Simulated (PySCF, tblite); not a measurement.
# C₂H₅NO: Lewis adducts, NMR shifts, part 2 of 3

tblite 0.8.0 and PySCF 2.14.0. Atoms count from 0. The steps go on from the part before.

## (8) Infrared spectrum with GFN2-xTB

Job settings and geometry (Å):

```
{"job": {"kind": "ir", "xc": "GFN2-xTB", "basis": "xTB"}, "charge": -1, "multiplicity": 1}
C     -1.081223     0.022889     0.033282
N      0.162797    -0.385123    -0.565174
C      1.340135     0.219948     0.203949
O      1.259898     1.472554     0.422645
H     -0.959511     1.087511     0.245401
H     -1.326778    -0.494594     0.981749
H     -1.914254    -0.125190    -0.666054
H      0.256209    -1.401121    -0.538703
H      2.227071    -0.129872    -0.438572
H      1.427187    -0.443836     1.172472
```

Standard output:

```text
mode    cm-1     km/mol
  1     127.9     12.77
  2     206.1      2.99
  3     286.6      8.37
  4     530.1     21.26
  5     750.5    178.58
  6     855.4     35.12
  7    1036.5     82.09
  8    1070.6     12.14
  9    1117.8    123.83
 10    1141.5    104.52
 11    1277.3     15.84
 12    1301.9    317.40
 13    1357.9     43.63
 14    1374.6     51.43
 15    1400.7    220.74
 16    1485.9     21.80
 17    1499.9     16.30
 18    1507.6    211.74
 19    1908.5    717.86
 20    2287.6    534.44
 21    2739.3    224.30
 22    2881.3    169.05
 23    2968.6     16.18
 24    3264.8    107.00
ZPE 205.631  H(298)-E 221.322  G(298)-E 133.836 kJ/mol  S 293.43 J/(mol K)
```

The strongest bands and the atoms that carry them (share of the mass-weighted mode):

```csv
cm⁻¹,km/mol,atoms
750,178.6,"C2 63 %, N1 17 %"
1302,317.4,"C2 37 %, O3 29 %, H7 13 %, H4 10 %"
1401,220.7,"H9 20 %, H8 18 %, C2 15 %, H4 13 %"
1508,211.7,"H9 45 %, H8 40 %"
1908,717.9,"H9 78 %, H8 16 %"
2288,534.4,"H8 82 %, H9 15 %"
2739,224.3,H5 91 %
2881,169.1,H6 92 %
```

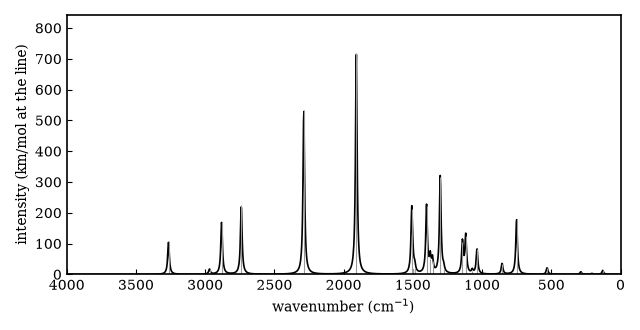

The infrared spectrum from these modes, unscaled. Lines are broadened to a width of 14 cm⁻¹ (Lorentzian).

## (9) Geometry optimisation at PBE0-D3(BJ)/ma-def2-SVP

This step treats C2H6NO−, `CNC[O-]`.

Settings changed since step 8:

```diff
@@ -1,2 +1,2 @@
-{"job": {"kind": "ir", "xc": "GFN2-xTB", "basis": "xTB"}, "charge": -1, "multiplicity": 1}
+{"job": {"xc": "PBE0", "basis": "ma-def2-SVP", "d3": "d3bj", "grid": 1, "kind": "geom"}, "charge": -1, "multiplicity": 1}
 C     -1.081223     0.022889     0.033282
```

Standard output:

```text
step   0  E = -209.39334858  max force = 0.030724
step   1  E = -209.39483265  max force = 0.006631
step   2  E = -209.39491231  max force = 0.004060
step   3  E = -209.39503441  max force = 0.004886
step   4  E = -209.39510008  max force = 0.001603
step   5  E = -209.39511152  max force = 0.000166
optimisation converged
```

Run time: 23 s. Hardware: 1 thread of Arm Neoverse N1, shared host.

Step by step:

```csv
step,energy from step 0 (eV),largest force component (eV/Å)
0,0.0000,1.5799
1,-0.0404,0.3410
2,-0.0426,0.2088
3,-0.0459,0.2512
4,-0.0477,0.0824
5,-0.0480,0.0085
```

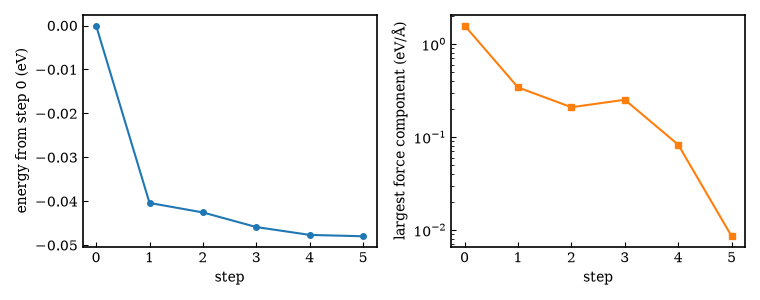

Energy and largest force along the relaxation.

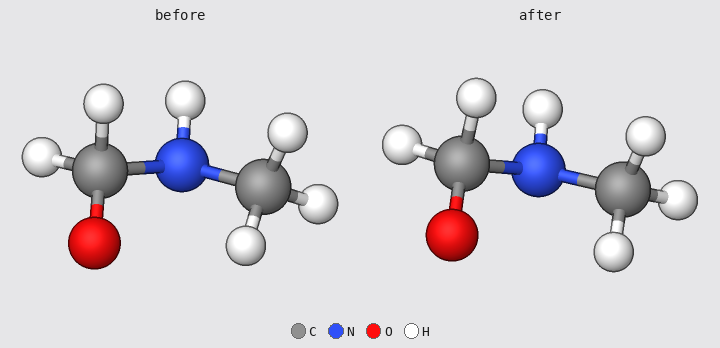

The geometry before (left) and after (right).

Distances of close pairs at the start and the end, largest changes first:

```
 bond  before (Å)  after (Å)  change (Å)
C2–O3       1.274      1.302      +0.028
N1–C2       1.531      1.513      -0.018
C2–H9       1.177      1.160      -0.017
C0–H5       1.108      1.120      +0.012
C0–H4       1.092      1.102      +0.009
C2–H8       1.150      1.142      -0.008
C0–H6       1.098      1.106      +0.008
N1–H7       1.021      1.022      +0.001
```

The next job starts from the end point, and lists it.

```
                         at the end point                 value
  point group (found at 0.08 Å tolerance)                    C1
rotational constants (GHz, main isotopes)  16.649, 5.818, 4.783
```

## (10) Harmonic vibrations (C2H6NO−): PBE0-D3(BJ)/ma-def2-SVP

Job settings and geometry (Å):

```
{"job": {"xc": "PBE0", "basis": "ma-def2-SVP", "d3": "d3bj", "grid": 2, "kind": "hessian"}, "charge": -1, "multiplicity": 1}
C     -1.066182     0.051666    -0.050113
N      0.218797    -0.291619    -0.597720
C      1.343018     0.166742     0.305653
O      1.326256     1.438625     0.582127
H     -1.070991     1.138704     0.128531
H     -1.290452    -0.433577     0.934618
H     -1.885619    -0.202316    -0.747856
H      0.292586    -1.305955    -0.697358
H      2.264915    -0.222543    -0.243617
H      1.268242    -0.519287     1.238237
```

Standard output:

```text
coarse grid: 8040 points
cycle   1  E = -209.1669674631  dE =  3.322e-01  |g| = 9.098e-01  |ddm| = 3.199e+00
cycle   2  E = -204.6036158291  dE =  4.563e+00  |g| = 3.051e+00  |ddm| = 8.381e+01
cycle   3  E = -209.3079895949  dE = -4.704e+00  |g| = 4.408e-01  |ddm| = 8.325e+01
cycle   4  E = -209.3455488826  dE = -3.756e-02  |g| = 2.775e-01  |ddm| = 1.138e+00
cycle   5  E = -209.3627860774  dE = -1.724e-02  |g| = 7.751e-02  |ddm| = 9.203e-01
cycle   6  E = -209.3637732154  dE = -9.871e-04  |g| = 3.442e-02  |ddm| = 1.750e-01
cycle   7  E = -209.3640230357  dE = -2.498e-04  |g| = 4.842e-03  |ddm| = 6.874e-02
cycle   8  E = -209.3640289882  dE = -5.953e-06  |g| = 1.258e-03  |ddm| = 1.138e-02
final grid: 76848 points
cycle   9  E = -209.3950801845  dE = -7.076e-06  |g| = 1.054e-02  |ddm| = 4.059e-02
cycle  10  E = -209.3950338183  dE =  4.637e-05  |g| = 1.854e-02  |ddm| = 6.281e-02
cycle  11  E = -209.3951021354  dE = -6.832e-05  |g| = 1.915e-03  |ddm| = 5.244e-02
cycle  12  E = -209.3951030166  dE = -8.812e-07  |g| = 1.784e-04  |ddm| = 6.975e-03
cycle  13  E = -209.3951030217  dE = -5.167e-09  |g| = 1.050e-04  |ddm| = 7.853e-04
cycle  14  E = -209.3951030240  dE = -2.310e-09  |g| = 1.733e-05  |ddm| = 3.404e-04
cycle  15  E = -209.3951030241  dE = -7.356e-11  |g| = 3.362e-06  |ddm| = 9.832e-05
converged SCF energy = -209.3951030241

mode    cm-1
  1     179.3
  2     208.7
  3     327.9
  4     547.3
  5     820.7
  6     829.7
  7    1072.8
  8    1077.9
  9    1158.3
 10    1175.5
 11    1243.9
 12    1303.6
 13    1367.7
 14    1384.2
 15    1433.0
 16    1446.9
 17    1480.5
 18    1496.3
 19    2398.7
 20    2610.4
 21    2864.3
 22    3033.7
 23    3126.7
 24    3499.4
ZPE 215.852  H(298)-E 231.070  G(298)-E 144.676 kJ/mol  S 289.77 J/(mol K)
```

Wall time 2.5 min (1 thread of Arm Neoverse N1, shared host); peak memory 1.4 GiB.

Zero-point energy 215.85 kJ/mol (xTB gave 205.63).

## (11) Single point (C2H6NO−): wB97X-D3(BJ)/ma-def2-TZVP

Geometry: PBE0-D3(BJ)/ma-def2-SVP.

Settings changed since step 10:

```diff
@@ -1,2 +1,2 @@
-{"job": {"xc": "PBE0", "basis": "ma-def2-SVP", "d3": "d3bj", "grid": 2, "kind": "hessian"}, "charge": -1, "multiplicity": 1}
+{"job": {"kind": "sp", "xc": "wB97X", "basis": "ma-def2-TZVP", "d3": "d3bj", "grid": 2}, "charge": -1, "multiplicity": 1}
 C     -1.066182     0.051666    -0.050113
```

Standard output:

```text
coarse grid: 8040 points
cycle   1  E = -209.7407048903  dE =  4.040e-01  |g| = 9.681e-01  |ddm| = 2.090e+00
cycle   2  E = -207.7401852692  dE =  2.001e+00  |g| = 2.580e+00  |ddm| = 1.129e+02
cycle   3  E = -209.9079699531  dE = -2.168e+00  |g| = 3.406e-01  |ddm| = 1.128e+02
cycle   4  E = -209.9366364145  dE = -2.867e-02  |g| = 1.454e-01  |ddm| = 5.030e-01
cycle   5  E = -209.9413956497  dE = -4.759e-03  |g| = 2.761e-02  |ddm| = 2.702e-01
cycle   6  E = -209.9415766449  dE = -1.810e-04  |g| = 1.709e-02  |ddm| = 1.287e-01
cycle   7  E = -209.9416395493  dE = -6.290e-05  |g| = 4.653e-03  |ddm| = 4.515e-02
cycle   8  E = -209.9416477801  dE = -8.231e-06  |g| = 1.456e-03  |ddm| = 3.121e-02
final grid: 76848 points
cycle   9  E = -209.9337072565  dE = -3.208e-05  |g| = 5.915e-03  |ddm| = 2.945e-02
cycle  10  E = -209.9337043389  dE =  2.918e-06  |g| = 7.299e-03  |ddm| = 1.148e-02
cycle  11  E = -209.9337130739  dE = -8.735e-06  |g| = 4.475e-04  |ddm| = 7.033e-03
cycle  12  E = -209.9337131267  dE = -5.280e-08  |g| = 2.046e-04  |ddm| = 1.212e-03
cycle  13  E = -209.9337131403  dE = -1.354e-08  |g| = 3.790e-05  |ddm| = 5.679e-04
cycle  14  E = -209.9337131419  dE = -1.639e-09  |g| = 2.154e-05  |ddm| = 3.438e-04
converged SCF energy = -209.9337131419
```

Wall time 8.2 s (1 thread of Arm Neoverse N1, shared host); peak memory 0.75 GiB.

## (12) Single point (C₂H₆NO−): wB97X-D3(BJ)/ma-def2-TZVP in dichloromethane

Geometry: PBE0-D3(BJ)/ma-def2-SVP.

Settings changed since step 11:

```diff
@@ -1,2 +1,2 @@
-{"job": {"kind": "sp", "xc": "wB97X", "basis": "ma-def2-TZVP", "d3": "d3bj", "grid": 2}, "charge": -1, "multiplicity": 1}
+{"job": {"kind": "sp", "xc": "wB97X", "basis": "ma-def2-TZVP", "d3": "d3bj", "grid": 2, "solvent": "dichloromethane"}, "charge": -1, "multiplicity": 1}
 C     -1.066182     0.051666    -0.050113
```

Standard output:

```text
final grid: 76848 points
cycle   1  E = -210.0313116440  dE = -4.111e-03  |g| = 5.096e-02  |ddm| = 6.782e-01
cycle   2  E = -210.0316365103  dE = -3.249e-04  |g| = 5.366e-02  |ddm| = 1.612e-01
cycle   3  E = -210.0321460610  dE = -5.096e-04  |g| = 7.488e-03  |ddm| = 5.589e-02
cycle   4  E = -210.0321840000  dE = -3.794e-05  |g| = 4.414e-03  |ddm| = 4.458e-02
cycle   5  E = -210.0321929019  dE = -8.902e-06  |g| = 1.083e-03  |ddm| = 1.808e-02
cycle   6  E = -210.0321936724  dE = -7.705e-07  |g| = 4.165e-04  |ddm| = 3.593e-03
cycle   7  E = -210.0321937964  dE = -1.240e-07  |g| = 1.736e-04  |ddm| = 1.265e-03
cycle   8  E = -210.0321938176  dE = -2.123e-08  |g| = 2.819e-05  |ddm| = 6.737e-04
cycle   9  E = -210.0321938186  dE = -1.028e-09  |g| = 1.036e-05  |ddm| = 1.950e-04
converged SCF energy = -210.0321938186
```

Run time: 8.4 s. Hardware: 1 thread of Arm Neoverse N1, shared host; peak memory 0.78 GiB.

## (13) Single point (C₂H₅NO): wB97X-D3(BJ)/ma-def2-TZVP in dichloromethane

Geometry: PBE0-D3(BJ)/ma-def2-SVP.

Job settings and geometry (Å):

```
{"job": {"kind": "sp", "xc": "wB97X", "basis": "ma-def2-TZVP", "d3": "d3bj", "grid": 2, "solvent": "dichloromethane"}, "charge": 0, "multiplicity": 1}
C     -1.107113    -0.000432     0.120739
N      0.217323    -0.463312    -0.208417
C      1.330042     0.292873    -0.045638
O      1.352634     1.426325     0.381430
H     -1.019104     1.024956     0.501855
H     -1.570917    -0.626263     0.899326
H     -1.762429     0.008660    -0.764328
H      0.338186    -1.398821    -0.574157
H      2.254882    -0.248563    -0.354481
```

Standard output:

```text
final grid: 71480 points
cycle   1  E = -209.3682167266  dE = -1.574e-03  |g| = 4.219e-02  |ddm| = 2.169e-01
cycle   2  E = -209.3682129222  dE =  3.804e-06  |g| = 5.019e-02  |ddm| = 5.744e-02
cycle   3  E = -209.3686374041  dE = -4.245e-04  |g| = 5.001e-03  |ddm| = 2.727e-02
cycle   4  E = -209.3686540335  dE = -1.663e-05  |g| = 1.729e-03  |ddm| = 1.466e-02
cycle   5  E = -209.3686558392  dE = -1.806e-06  |g| = 6.490e-04  |ddm| = 3.821e-03
cycle   6  E = -209.3686560194  dE = -1.803e-07  |g| = 2.061e-04  |ddm| = 1.122e-03
cycle   7  E = -209.3686560452  dE = -2.577e-08  |g| = 1.005e-04  |ddm| = 6.805e-04
cycle   8  E = -209.3686560487  dE = -3.539e-09  |g| = 1.475e-05  |ddm| = 2.412e-04
converged SCF energy = -209.3686560487
```

Wall time 6.8 s (1 thread of Arm Neoverse N1, shared host); peak memory 0.72 GiB.

## (14) Lewis adducts: wB97X-D3(BJ)/ma-def2-TZVP

This step combines the energies above: geometries from PBE0-D3(BJ)/ma-def2-SVP, zero-point and thermal terms from PBE0-D3(BJ)/ma-def2-SVP.

Settings changed since step 13:

```diff
@@ -1,2 +1,2 @@
-{"job": {"kind": "sp", "xc": "wB97X", "basis": "ma-def2-TZVP", "d3": "d3bj", "grid": 2, "solvent": "dichloromethane"}, "charge": 0, "multiplicity": 1}
+{"job": {"kind": "la", "atoms": [2], "partners": ["H-", "F-"], "geom": {"xc": "PBE0", "basis": "ma-def2-SVP", "d3": "d3bj", "grid": 1}, "hess": 1, "level": {"xc": "wB97X", "basis": "ma-def2-TZVP", "d3": "d3bj", "solvents": ["dichloromethane"]}}, "charge": 0, "multiplicity": 1}
 C     -1.107113    -0.000432     0.120739
```

Output (the driver's rows laid out field by field):

```text
Lewis adducts, wB97X-D3(BJ)/ma-def2-TZVP // PBE0-D3(BJ)/ma-def2-SVP

row 1
  formula                 C2H6NO
  charge                  -1
  multiplicity            1
  smiles                  CNC[O-]
  kept                    yes
  pieces                  1
  point_group             C1
  partner                 H-
  start_atom              2
  bound_to                2 C 1.16
  nearest                 2 C 1.16
  parent_bonds_kept       yes
  electronic              96.15
  enthalpy                82.86
  free_energy             49.96
  solution                dichloromethane 18.95
  partner_charge          -0.044
```

Run time: 5.6 min. Hardware: 1 thread of Arm Neoverse N1, shared host.

Some single points behind these values are not shown above.

Energy given off on binding (kJ/mol, gas phase, 298 K for the thermal columns):

| partner | nearest atom | electronic | enthalpy | free energy |
| --- | --- | --- | --- | --- |
| H- | C2, 1.16 Å | 96.2 | 82.9 | 50.0 |

Enthalpies in a continuum (kJ/mol, same sign): dichloromethane: H- 18.9.

## (15) NMR shifts: GIAO PBE0/pcSseg-1

Job settings and geometry (Å):

```
{"job": {"kind": "nmr", "xc": "PBE0", "basis": "pcSseg-1", "pop": false}, "charge": 0, "multiplicity": 1}
C     -1.107113    -0.000432     0.120739
N      0.217323    -0.463312    -0.208417
C      1.330042     0.292873    -0.045638
O      1.352634     1.426325     0.381430
H     -1.019104     1.024956     0.501855
H     -1.570917    -0.626263     0.899326
H     -1.762429     0.008660    -0.764328
H      0.338186    -1.398821    -0.574157
H      2.254882    -0.248563    -0.354481
```

Method: GIAO PBE0/pcSseg-1 NMR shielding, non-relativistic, gas phase.

Standard output:

```text
coarse grid: 7424 points
cycle   1  E = -208.7833263161  dE =  5.558e-01  |g| = 8.010e-01  |ddm| = 2.487e+00
cycle   2  E = -208.2101609602  dE =  5.732e-01  |g| = 1.848e+00  |ddm| = 2.323e+00
cycle   3  E = -208.9088671400  dE = -6.987e-01  |g| = 1.351e-01  |ddm| = 1.849e+00
cycle   4  E = -208.9111310909  dE = -2.264e-03  |g| = 9.664e-02  |ddm| = 1.499e-01
cycle   5  E = -208.9130200182  dE = -1.889e-03  |g| = 1.439e-02  |ddm| = 5.911e-02
cycle   6  E = -208.9130610932  dE = -4.108e-05  |g| = 5.055e-03  |ddm| = 1.113e-02
cycle   7  E = -208.9130665127  dE = -5.419e-06  |g| = 1.034e-03  |ddm| = 4.110e-03
final grid: 71480 points
cycle   8  E = -208.9449460578  dE =  1.896e-06  |g| = 1.226e-02  |ddm| = 1.523e-02
cycle   9  E = -208.9448579901  dE =  8.807e-05  |g| = 2.476e-02  |ddm| = 2.319e-02
cycle  10  E = -208.9449745674  dE = -1.166e-04  |g| = 1.657e-03  |ddm| = 1.662e-02
cycle  11  E = -208.9449751779  dE = -6.105e-07  |g| = 1.234e-04  |ddm| = 1.162e-03
cycle  12  E = -208.9449751812  dE = -3.368e-09  |g| = 5.634e-05  |ddm| = 1.521e-04
cycle  13  E = -208.9449751819  dE = -6.930e-10  |g| = 1.567e-05  |ddm| = 4.592e-05
converged SCF energy = -208.9449751819

GIAO shielding tensors (ppm)
atom      isotropic    diamagn.    paramagn.     s11        s22        s33       span
  0 C      161.400     245.779     -84.379    131.416    167.624    185.159     53.744
  1 N      140.308     326.974    -186.666     40.096    162.028    218.800    178.705
  2 C       24.096     245.367    -221.272    -74.949     55.540     91.696    166.645
  3 O      -85.791     399.956    -485.747   -404.861   -201.177    348.665    753.526
  4 H       27.035      29.442      -2.408     22.811     27.235     31.058      8.247
  5 H       29.005      28.870       0.135     23.843     27.231     35.942     12.099
  6 H       29.004      28.854       0.151     23.845     27.227     35.941     12.097
  7 H       27.411      33.378      -5.967     22.112     28.039     32.081      9.969
  8 H       23.381      26.964      -3.583     19.660     23.427     27.056      7.395
```

Run time: 5.3 s. Hardware: 1 thread of Arm Neoverse N1, shared host; peak memory 0.45 GiB.

No reference compound was run at this level, so shieldings alone are listed. Atoms listed in one row are averaged.

| atoms | environment | σ (ppm) |
| --- | --- | --- |
| C2 | amide carbonyl carbon | 24.1 |
| C0 | methyl carbon bonded to N | 161.4 |
| H8 | hydrogen on an amide carbonyl carbon | 23.38 |
| H7 | hydrogen on an amide-type nitrogen | 27.41 |
| H4, H5, H6 | hydrogen on a methyl carbon bonded to N | 28.35 |
| N1 | amide-type nitrogen | 140.3 |
| O3 | amide-type carbonyl oxygen | -85.8 |

[end of part 2 of 3]
